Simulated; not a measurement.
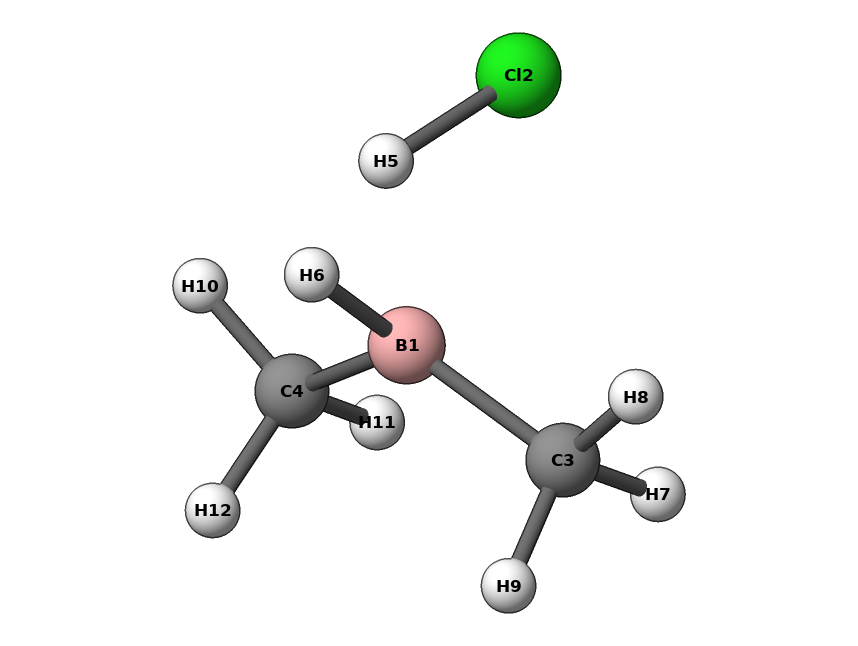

The questions are on Mulliken charges. Computed geometry: PBE0-D4/def2-TZVP saddle-point search. Properties computed with RKS PBE0-D4/def2-TZVP.

List the Mulliken charges.

```json
{"atom": "B1", "value (e)": "−0.02"}
{"atom": "Cl2", "value (e)": "−0.23"}
{"atom": "C3", "value (e)": "−0.41"}
{"atom": "C4", "value (e)": "−0.41"}
{"atom": "H5", "value (e)": "0.28"}
{"atom": "H6", "value (e)": "0.01"}
{"atom": "H7", "value (e)": "0.13"}
{"atom": "H8", "value (e)": "0.13"}
{"atom": "H9", "value (e)": "0.13"}
{"atom": "H10", "value (e)": "0.13"}
{"atom": "H11", "value (e)": "0.13"}
{"atom": "H12", "value (e)": "0.13"}
```

Mulliken values depend strongly on the basis set and can even reverse the polarity of a bond.

Run time: a run of the PBE0-D4/def2-TZVP vibrational analysis behind this (12 atoms in its input) took 2.1 min of wall time on 4 threads of Arm Neoverse V1. The host was shared with other jobs. The program was a development build.
